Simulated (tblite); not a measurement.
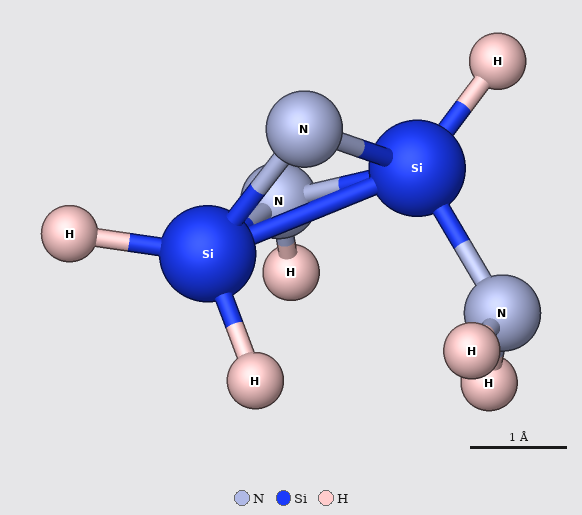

**Figure 1.** The structure as given in the input (ball-and-stick view, seen at a tilt). Bond lengths as drawn: H–N 1.04 to 1.05 Å, H–Si 1.46 to 1.47 Å, N–Si 1.78 to 1.82 Å and Si–Si 2.42 Å.

## Si2N3H6: geometry relaxation (part 1 of 2)

The run: geometry relaxation of Si2N3H6, multiplicity 2. Method and program: GFN2-xTB geometry optimisation, gas phase (tblite 0.8.0).

It belongs to a series of runs on one base structure; here: H removed from N.

**The input**
```
{"job": {"kind": "relax", "xc": "GFN2-xTB", "basis": "xTB"}, "charge": 0, "multiplicity": 2}
N      1.771400    -0.265100    -0.026900
Si     0.462600     0.469900     0.937600
N     -0.809200    -0.722800     1.392100
Si    -1.346600    -0.519900    -0.329800
N     -0.781900     1.170700    -0.134200
H      1.572100    -1.290200    -0.159200
H      1.880100     0.172200    -0.964200
H      0.921000     1.335100     2.030700
H     -0.469600    -1.306400    -1.217100
H     -2.781200    -0.644300    -0.550200
H     -0.413300     1.603400    -1.004800
```

The first line tells a small driver script what to run in tblite; the rest is the geometry in Å.

Run as:
```bash
OMP_NUM_THREADS=1 python <driver script> task.json out
```

**Log**
```
step      E/eV     max force
  0    -414.36045    2.559
  1    -414.56700    1.609
  2    -414.67762    0.821
  3    -414.70771    0.574
  4    -414.74793    0.652
  5    -414.77562    0.743
  6    -414.83008    0.673
  7    -414.87067    0.545
  8    -414.90406    0.499
  9    -414.93310    0.519
 10    -414.96943    0.690
 11    -415.00940    0.806
 12    -415.05609    0.662
 13    -415.10840    0.582
 14    -415.15789    0.545
 15    -415.19426    0.637
 16    -415.23042    0.737
 17    -415.26895    0.557
 18    -415.28999    0.444
 19    -415.29954    0.739
 20    -415.31971    0.469
 21    -415.34051    0.328
 22    -415.36722    0.414
 23    -415.39291    0.423
 24    -415.41191    0.363
 25    -415.41892    0.237
 26    -415.42418    0.215
 27    -415.43004    0.214
 28    -415.44319    0.243
 29    -415.45361    0.250
 30    -415.46494    0.196
 31    -415.46777    0.154
 32    -415.46992    0.144
 33    -415.47289    0.147
 34    -415.47763    0.138
 35    -415.47968    0.128
 36    -415.48111    0.111
 37    -415.48262    0.140
 38    -415.48470    0.146
 39    -415.48662    0.126
 40    -415.48778    0.095
 41    -415.48841    0.064
 42    -415.48897    0.065
 43    -415.48963    0.087
 44    -415.49037    0.107
 45    -415.49117    0.102
 46    -415.49206    0.086
 47    -415.49304    0.091
 48    -415.49391    0.061
 49    -415.49439    0.054
 50    -415.49460    0.047
 51    -415.49478    0.046
 52    -415.49506    0.050
 53    -415.49558    0.068
 54    -415.49643    0.103
 55    -415.49761    0.107
 56    -415.49897    0.106
 57    -415.50040    0.088
 58    -415.50189    0.102
 59    -415.50360    0.151
 60    -415.50254    0.342
 61    -415.50591    0.138
 62    -415.50705    0.136
 63    -415.50978    0.187
 64    -415.51178    0.225
 65    -415.51520    0.164
 66    -415.51705    0.226
 67    -415.51890    0.164
 68    -415.52145    0.200
 69    -415.52456    0.244
 70    -415.53373    0.391
 71    -415.53686    0.608
 72    -415.54993    0.403
 73    -415.55529    0.217
 74    -415.55727    0.133
 75    -415.55798    0.278
 76    -415.55936    0.107
 77    -415.56054    0.095
 78    -415.56584    0.198
 79    -415.56792    0.191
 80    -415.56918    0.048
 81    -415.56962    0.094
 82    -415.56994    0.047
 83    -415.57022    0.054
 84    -415.57067    0.068
 85    -415.57141    0.090
 86    -415.57252    0.130
 87    -415.57369    0.128
 88    -415.57488    0.073
 89    -415.57555    0.138
 90    -415.57597    0.167
 91    -415.57656    0.097
 92    -415.57705    0.115
 93    -415.57826    0.134
 94    -415.57945    0.181
 95    -415.58146    0.140
 96    -415.57979    0.648
 97    -415.58590    0.236
 98    -415.58822    0.195
 99    -415.59321    0.427
100    -415.59747    0.392
101    -415.60093    0.271
102    -415.60355    0.424
103    -415.60715    0.159
104    -415.60828    0.210
105    -415.60992    0.183
106    -415.61055    0.155
107    -415.61151    0.043
108    -415.61172    0.043
109    -415.61192    0.092
110    -415.61223    0.133
111    -415.61291    0.198
112    -415.61392    0.224
113    -415.61500    0.198
114    -415.61605    0.120
115    -415.61671    0.104
116    -415.61711    0.063
117    -415.61740    0.050
118    -415.61755    0.033
119    -415.61773    0.040
120    -415.61792    0.060
121    -415.61829    0.070
122    -415.61866    0.077
123    -415.61881    0.032
124    -415.61888    0.023
125    -415.61892    0.020
126    -415.61897    0.031
127    -415.61904    0.039
128    -415.61917    0.041
129    -415.61931    0.037
130    -415.61941    0.021
131    -415.61944    0.006
```

**Trajectory as extended XYZ (Å, eV, eV/Å), 42 of the 132 frames kept, from step=0 to step=131**
```
11
Properties=species:S:1:pos:R:3:forces:R:3 step=0 energy=-414.36045
N     1.7714   -0.2651   -0.0269   -0.7590  -0.4200  -0.3720
Si    0.4626    0.4699    0.9376    0.1910  -0.3150   1.1810
N    -0.8092   -0.7228    1.3921    0.8440   0.8470  -2.2630
Si   -1.3466   -0.5199   -0.3298   -0.8400  -0.1320   1.4360
N    -0.7819    1.1707   -0.1342    0.7390  -0.4920  -1.3290
H     1.5721   -1.2902   -0.1592    0.5300   1.4620   0.1070
H     1.8801    0.1722   -0.9642   -0.0040  -0.5570   0.9930
H     0.9210    1.3351    2.0307   -0.0950  -0.2680  -0.4930
H    -0.4696   -1.3064   -1.2171   -0.4310   0.0310  -0.1290
H    -2.7812   -0.6443   -0.5502    0.2750   0.0850   0.0010
H    -0.4133    1.6034   -1.0048   -0.4480  -0.2400   0.8690
11
Properties=species:S:1:pos:R:3:forces:R:3 step=3 energy=-414.70771
N     1.7356   -0.2566   -0.0164    0.1220   0.1520   0.2510
Si    0.4789    0.4583    0.9722    0.0970   0.1670  -0.1580
N    -0.7663   -0.6959    1.3048    0.2430  -0.3630   0.1420
Si   -1.3836   -0.5298   -0.2898   -0.0680  -0.0730  -0.4150
N    -0.7506    1.1293   -0.1651    0.1810  -0.2930   0.0420
H     1.5950   -1.2473   -0.1566    0.1610   0.0010   0.1110
H     1.8826    0.1530   -0.9279    0.0930   0.1110   0.1150
H     0.9206    1.3287    2.0142    0.1170   0.1720   0.1190
H    -0.5050   -1.3001   -1.2198   -0.5680   0.0670  -0.0460
H    -2.7792   -0.6397   -0.5500   -0.4270   0.0470  -0.0050
H    -0.4227    1.6028   -0.9916    0.0500   0.0100  -0.1570
11
Properties=species:S:1:pos:R:3:forces:R:3 step=6 energy=-414.83008
N     1.7614   -0.2306    0.0296    0.5080  -0.1620  -0.0740
Si    0.4930    0.4821    0.9774   -0.2120  -0.2250   0.0980
N    -0.6977   -0.7545    1.2613   -0.1200  -0.1780  -0.2350
Si   -1.4299   -0.5409   -0.3120   -0.0990   0.1970   0.6360
N    -0.7020    1.0644   -0.1957   -0.2770   0.3900  -0.2090
H     1.6427   -1.2229   -0.1265    0.1150   0.0250   0.2340
H     1.9064    0.1702   -0.8839    0.1350   0.2180   0.0260
H     0.9425    1.3594    2.0253   -0.0330   0.0490  -0.0520
H    -0.6332   -1.2986   -1.2499   -0.0680  -0.3980  -0.5230
H    -2.8557   -0.6237   -0.5462    0.0390   0.1410   0.1650
H    -0.4220    1.5978   -1.0053    0.0120  -0.0570  -0.0660
11
Properties=species:S:1:pos:R:3:forces:R:3 step=10 energy=-414.96943
N     1.8728   -0.1951    0.1016   -0.2840   0.2180   0.1480
Si    0.4940    0.4606    0.9812    0.1520  -0.0180  -0.2550
N    -0.6235   -0.8630    1.1743   -0.0530   0.1220   0.1420
Si   -1.4956   -0.5446   -0.2824    0.1840  -0.1060  -0.6570
N    -0.6887    1.0430   -0.2426   -0.0400  -0.0530   0.2910
H     1.7419   -1.1888   -0.0390    0.2370   0.0380  -0.0020
H     1.9744    0.2325   -0.8106    0.1890  -0.0740   0.0980
H     0.9510    1.3965    2.0108   -0.2950  -0.2720  -0.3180
H    -0.8620   -1.3560   -1.3725   -0.2980   0.1400   0.1800
H    -2.9426   -0.5639   -0.4920    0.2520   0.1910   0.3290
H    -0.4163    1.5814   -1.0546   -0.0430  -0.1870   0.0440
11
Properties=species:S:1:pos:R:3:forces:R:3 step=13 energy=-415.10840
N     1.9599   -0.1340    0.1905    0.0190  -0.1710  -0.1850
Si    0.5014    0.4041    0.9428   -0.3970   0.3090  -0.1490
N    -0.5776   -0.9404    1.0797   -0.2200   0.0810  -0.1950
Si   -1.5187   -0.5602   -0.3269    0.0660   0.0480  -0.2630
N    -0.7098    1.0392   -0.2463    0.1400  -0.5280  -0.2020
H     1.9049   -1.1362    0.0653    0.3400  -0.0070  -0.0990
H     2.0960    0.2918   -0.7131    0.2800  -0.0500  -0.0620
H     0.8875    1.3775    1.9226   -0.1710   0.1540   0.2580
H    -1.1531   -1.4130   -1.4949    0.0370   0.2600   0.2490
H    -2.9641   -0.4488   -0.3488   -0.0230   0.1480   0.2790
H    -0.4209    1.5227   -1.0969   -0.0720  -0.2450   0.3700
11
Properties=species:S:1:pos:R:3:forces:R:3 step=16 energy=-415.23042
N     2.0433   -0.0725    0.2835    0.0410  -0.1190  -0.1980
Si    0.4867    0.3754    0.8903    0.2080  -0.2500   0.1360
N    -0.5344   -1.0224    0.9189   -0.1840  -0.0590  -0.1980
Si   -1.5764   -0.5860   -0.4028   -0.5560  -0.1860   0.4460
N    -0.7040    0.9399   -0.2887   -0.1950   0.0670  -0.2670
H     2.1442   -1.0698    0.1722    0.1440  -0.0720   0.0430
H     2.2745    0.3499   -0.5998    0.2080   0.1050  -0.0790
H     0.7947    1.3854    1.8642   -0.2660   0.1530   0.2920
H    -1.4999   -1.4331   -1.5978    0.2490   0.1330   0.0370
H    -2.9931   -0.3007   -0.1543    0.1900   0.0190   0.1260
H    -0.4302    1.4367   -1.1117    0.1600   0.2070  -0.3370
11
Properties=species:S:1:pos:R:3:forces:R:3 step=19 energy=-415.29954
N     2.0801   -0.0613    0.2929   -0.0050   0.1280  -0.0520
Si    0.4918    0.3317    0.8668   -0.0740   0.1020  -0.1720
N    -0.5423   -1.0570    0.8045    0.4380  -0.2100   0.3580
Si   -1.6690   -0.6209   -0.4002    0.3320   0.2720  -0.0940
N    -0.7205    0.8832   -0.3434    0.2350   0.2150   0.0490
H     2.3021   -1.0405    0.2286   -0.0220  -0.0960   0.0500
H     2.4075    0.3876   -0.5491   -0.0220   0.0660   0.0910
H     0.6878    1.3967    1.8679   -0.2740  -0.4110  -0.2210
H    -1.6385   -1.4089   -1.6266    0.0840   0.0210  -0.0590
H    -2.9765   -0.2116   -0.0150   -0.6970   0.1150   0.2180
H    -0.4171    1.4038   -1.1522    0.0060  -0.2010  -0.1680
11
Properties=species:S:1:pos:R:3:forces:R:3 step=22 energy=-415.36722
N     2.1044   -0.0480    0.3021    0.1040  -0.1270  -0.0310
Si    0.4979    0.3026    0.8289   -0.0760   0.1090  -0.1920
N    -0.5113   -1.0927    0.7777   -0.1460  -0.0250  -0.2330
Si   -1.6865   -0.6059   -0.3939   -0.0110   0.2950   0.2900
N    -0.7165    0.8976   -0.3584    0.1280  -0.1960  -0.1700
H     2.3688   -1.0238    0.2718   -0.0670   0.1680  -0.0120
H     2.4679    0.4212   -0.5117   -0.0110   0.0130   0.0530
H     0.6035    1.3469    1.8311   -0.1220  -0.0970   0.1030
H    -1.7063   -1.3959   -1.6420    0.0530   0.2270   0.2590
H    -3.0077   -0.1643    0.0698    0.1760  -0.1670  -0.0750
H    -0.4088    1.3648   -1.2013   -0.0280  -0.2010   0.0080
11
Properties=species:S:1:pos:R:3:forces:R:3 step=26 energy=-415.42418
N     2.1211   -0.0484    0.2806    0.0270   0.0720   0.0630
Si    0.5018    0.2818    0.7655    0.0680  -0.0620   0.0840
N    -0.4991   -1.1247    0.7124    0.0150   0.0850  -0.0060
Si   -1.7345   -0.5622   -0.3399    0.0180  -0.0410  -0.0490
N    -0.6881    0.8715   -0.4164   -0.0060   0.0520   0.0430
H     2.4536   -0.9985    0.3048   -0.1020   0.0450  -0.0100
H     2.5574    0.4568   -0.4714   -0.0520   0.0290   0.0330
H     0.4473    1.2704    1.8311    0.0640  -0.0920   0.0350
H    -1.7348   -1.3143   -1.5975   -0.1720   0.0840   0.0600
H    -3.0263   -0.1244    0.1838    0.1430  -0.0640  -0.0670
H    -0.3930    1.2946   -1.2790   -0.0030  -0.1070  -0.1870
11
Properties=species:S:1:pos:R:3:forces:R:3 step=29 energy=-415.45361
N     2.1668   -0.0065    0.3391    0.0360   0.0240   0.0080
Si    0.5149    0.2587    0.7562    0.0750   0.0050  -0.1020
N    -0.4741   -1.1455    0.6209    0.1340  -0.1550   0.1440
Si   -1.7582   -0.5600   -0.3435   -0.0560  -0.1260  -0.2090
N    -0.6688    0.8374   -0.4476   -0.0500   0.2160  -0.1020
H     2.5189   -0.9490    0.3473   -0.1250  -0.0610   0.0590
H     2.6148    0.4937   -0.4098   -0.1280   0.1340   0.0240
H     0.4149    1.2380    1.8265    0.0430  -0.0800   0.0350
H    -1.9204   -1.2850   -1.6114   -0.0090   0.1160   0.1410
H    -3.0046   -0.0946    0.2376   -0.0190   0.0280   0.0500
H    -0.3986    1.2154   -1.3413    0.0990  -0.1010  -0.0480
11
Properties=species:S:1:pos:R:3:forces:R:3 step=32 energy=-415.46992
N     2.1946    0.0184    0.3654   -0.0660  -0.0130   0.0100
Si    0.5255    0.2440    0.7271   -0.0640   0.0820  -0.0420
N    -0.4550   -1.1666    0.5844    0.0150   0.0280  -0.0440
Si   -1.7615   -0.5467   -0.3359   -0.0370  -0.0360   0.0760
N    -0.6574    0.8462   -0.4793   -0.0390  -0.0880  -0.0200
H     2.5375   -0.9286    0.3745   -0.0420   0.0170  -0.0190
H     2.6393    0.5339   -0.3753   -0.0710   0.0400   0.0240
H     0.3712    1.1815    1.8280    0.0670  -0.0330   0.0160
H    -2.0054   -1.2400   -1.5926    0.0260  -0.0180  -0.0760
H    -2.9950   -0.0816    0.2817    0.0710   0.0490   0.0610
H    -0.3884    1.1422   -1.4041    0.1410  -0.0280   0.0140
11
Properties=species:S:1:pos:R:3:forces:R:3 step=35 energy=-415.47968
N     2.1912    0.0286    0.3786   -0.0510   0.0040  -0.0380
Si    0.5170    0.2559    0.7113   -0.0340  -0.0780   0.0880
N    -0.4434   -1.1712    0.5629   -0.0070   0.0030  -0.0010
Si   -1.7691   -0.5607   -0.3302    0.0070   0.0320  -0.0470
N    -0.6623    0.8333   -0.5015    0.0530  -0.0080   0.0760
H     2.5321   -0.9207    0.3791   -0.0510   0.1000  -0.0610
H     2.6283    0.5585   -0.3573   -0.0100  -0.0330   0.0400
H     0.3793    1.1617    1.8395   -0.0030   0.0150  -0.0200
H    -2.0363   -1.2256   -1.5992    0.0210  -0.0270  -0.0250
H    -2.9778   -0.0648    0.3101    0.0440   0.0240   0.0600
H    -0.3535    1.1078   -1.4191    0.0310  -0.0300  -0.0730
11
Properties=species:S:1:pos:R:3:forces:R:3 step=38 energy=-415.48470
N     2.1790    0.0373    0.3802    0.0270   0.0280   0.0050
Si    0.5082    0.2498    0.7134   -0.0180  -0.0100   0.0470
N    -0.4442   -1.1745    0.5505   -0.0360  -0.1390   0.0250
Si   -1.7712   -0.5606   -0.3359    0.0170   0.0890  -0.0130
N    -0.6582    0.8298   -0.5092    0.0540   0.0220  -0.0910
H     2.5253   -0.9054    0.3717   -0.0010  -0.0940  -0.0260
H     2.6253    0.5695   -0.3439    0.0100   0.0910  -0.0530
H     0.3746    1.1485    1.8417   -0.0380   0.0750   0.0510
H    -2.0491   -1.2194   -1.6038    0.0000  -0.0280  -0.0270
H    -2.9518   -0.0495    0.3416    0.0020   0.0080   0.0220
H    -0.3323    1.0771   -1.4323   -0.0160  -0.0410   0.0600
11
Properties=species:S:1:pos:R:3:forces:R:3 step=42 energy=-415.48897
N     2.1721    0.0445    0.3780    0.0120  -0.0240   0.0000
Si    0.4992    0.2397    0.7222    0.0300  -0.0180   0.0200
N    -0.4501   -1.1896    0.5440    0.0140   0.0630   0.0080
Si   -1.7703   -0.5489   -0.3402    0.0120  -0.0410   0.0010
N    -0.6459    0.8251   -0.5217    0.0130  -0.0300   0.0480
H     2.5151   -0.9016    0.3582    0.0090   0.0140  -0.0510
H     2.6195    0.5923   -0.3372   -0.0500   0.0040   0.0270
H     0.3615    1.1452    1.8511   -0.0410  -0.0010  -0.0320
H    -2.0558   -1.2129   -1.6059   -0.0180   0.0080   0.0140
H    -2.9295   -0.0363    0.3709   -0.0220   0.0180  -0.0170
H    -0.3105    1.0451   -1.4453    0.0390   0.0080  -0.0170
11
Properties=species:S:1:pos:R:3:forces:R:3 step=45 energy=-415.49117
N     2.1684    0.0396    0.3765    0.0130  -0.0090   0.0220
Si    0.5006    0.2378    0.7381   -0.0030   0.0330  -0.0060
N    -0.4499   -1.1866    0.5544   -0.0160  -0.0320   0.0430
Si   -1.7644   -0.5501   -0.3412   -0.0300  -0.0150   0.0260
N    -0.6345    0.8168   -0.5183    0.0030   0.0540  -0.0170
H     2.5016   -0.9097    0.3331    0.0340   0.0560  -0.0780
H     2.5939    0.6035   -0.3400    0.0010  -0.0490   0.0360
H     0.3605    1.1580    1.8551   -0.0280  -0.0200  -0.0320
H    -2.0464   -1.2159   -1.6057   -0.0120  -0.0030   0.0030
H    -2.9306   -0.0349    0.3618    0.0190   0.0040  -0.0340
H    -0.2939    1.0441   -1.4399    0.0190  -0.0190   0.0370
11
Properties=species:S:1:pos:R:3:forces:R:3 step=48 energy=-415.49391
N     2.1681    0.0378    0.3822    0.0020   0.0200   0.0340
Si    0.5007    0.2317    0.7471   -0.0260  -0.0060  -0.0390
N    -0.4532   -1.1896    0.5636   -0.0150  -0.0520   0.0290
Si   -1.7610   -0.5486   -0.3373   -0.0190   0.0300   0.0100
N    -0.6195    0.8123   -0.5202   -0.0440   0.0010  -0.0350
H     2.5027   -0.9063    0.2912    0.0190  -0.0230  -0.0370
H     2.5740    0.6207   -0.3286    0.0510   0.0250  -0.0040
H     0.3319    1.1564    1.8512    0.0180   0.0190   0.0370
H    -2.0538   -1.2104   -1.6017    0.0010  -0.0020   0.0120
H    -2.9205   -0.0210    0.3675    0.0160   0.0060  -0.0390
H    -0.2640    1.0197   -1.4409   -0.0040  -0.0170   0.0320
11
Properties=species:S:1:pos:R:3:forces:R:3 step=51 energy=-415.49478
N     2.1706    0.0400    0.3876   -0.0070  -0.0030  -0.0240
Si    0.4987    0.2300    0.7455    0.0040  -0.0150   0.0130
N    -0.4556   -1.1936    0.5653   -0.0060   0.0210  -0.0030
Si   -1.7620   -0.5488   -0.3371    0.0080  -0.0150   0.0020
N    -0.6212    0.8104   -0.5232    0.0010  -0.0160   0.0190
H     2.5060   -0.9036    0.2802   -0.0170   0.0120  -0.0100
H     2.5758    0.6268   -0.3224    0.0230   0.0210   0.0340
H     0.3290    1.1557    1.8525    0.0240  -0.0160  -0.0120
H    -2.0629   -1.2087   -1.6005    0.0090  -0.0080   0.0090
H    -2.9155   -0.0155    0.3671   -0.0320   0.0230  -0.0080
H    -0.2573    1.0100   -1.4411   -0.0080  -0.0040  -0.0200
11
Properties=species:S:1:pos:R:3:forces:R:3 step=54 energy=-415.49643
N     2.1685    0.0408    0.3876    0.0220  -0.0540  -0.0660
Si    0.4966    0.2249    0.7514    0.0300   0.0560   0.0200
N    -0.4610   -1.1966    0.5778   -0.0310   0.0410  -0.0120
Si   -1.7635   -0.5524   -0.3337   -0.0200  -0.0310   0.0130
N    -0.6234    0.8014   -0.5224    0.0930   0.0420   0.0150
H     2.4970   -0.9025    0.2497   -0.0250   0.0410   0.0010
H     2.5820    0.6439   -0.3055   -0.0200   0.0070   0.0740
H     0.3454    1.1597    1.8563    0.0010  -0.0470  -0.0480
H    -2.0589   -1.2150   -1.5948    0.0060  -0.0400  -0.0230
H    -2.9259   -0.0043    0.3455   -0.0160   0.0070   0.0150
H    -0.2514    1.0027   -1.4378   -0.0400  -0.0220   0.0100
11
Properties=species:S:1:pos:R:3:forces:R:3 step=58 energy=-415.50189
N     2.1607    0.0323    0.3741    0.0370  -0.0600  -0.0310
Si    0.4971    0.2065    0.7665    0.0270   0.0180  -0.0430
N    -0.4912   -1.1988    0.6214    0.0380   0.0440   0.0160
Si   -1.7725   -0.5538   -0.3145   -0.0240   0.0780  -0.0560
N    -0.6015    0.7795   -0.5186   -0.0680   0.0020  -0.0640
H     2.4713   -0.8897    0.1147    0.0190  -0.0090  -0.0230
H     2.5970    0.7213   -0.2178   -0.0330  -0.0250   0.0930
H     0.3534    1.1487    1.8557   -0.0020   0.0440   0.0770
H    -2.0439   -1.2356   -1.5725   -0.0110  -0.0390   0.0030
H    -2.9466    0.0508    0.3023    0.0570  -0.0450   0.0160
H    -0.2182    0.9415   -1.4373   -0.0400  -0.0070   0.0120
11
Properties=species:S:1:pos:R:3:forces:R:3 step=61 energy=-415.50591
N     2.1626    0.0265    0.3693   -0.0700  -0.1040   0.0580
Si    0.5001    0.2025    0.7622   -0.0470   0.0070   0.0380
N    -0.5064   -1.1915    0.6329    0.0590   0.0160  -0.0140
Si   -1.7815   -0.5511   -0.3164    0.0740   0.0270  -0.0210
N    -0.6011    0.7730   -0.5224   -0.0590   0.0050  -0.0820
H     2.4702   -0.8784    0.0557    0.0290  -0.0200  -0.0470
H     2.6122    0.7552   -0.1561    0.0460   0.0290   0.0200
H     0.3571    1.1384    1.8598    0.0140   0.0340   0.0270
H    -2.0573   -1.2506   -1.5659   -0.0010  -0.0090   0.0370
H    -2.9391    0.0774    0.2970   -0.0340  -0.0270   0.0380
H    -0.2113    0.9012   -1.4421   -0.0100   0.0420  -0.0530
```

Cost: the GFN2-xTB geometry optimisation behind this (11 atoms in its input) took 0.78 s (wall time) on one thread of Arm Neoverse V1, with a peak memory of 0.18 GiB. The host was shared, so the time is rough.
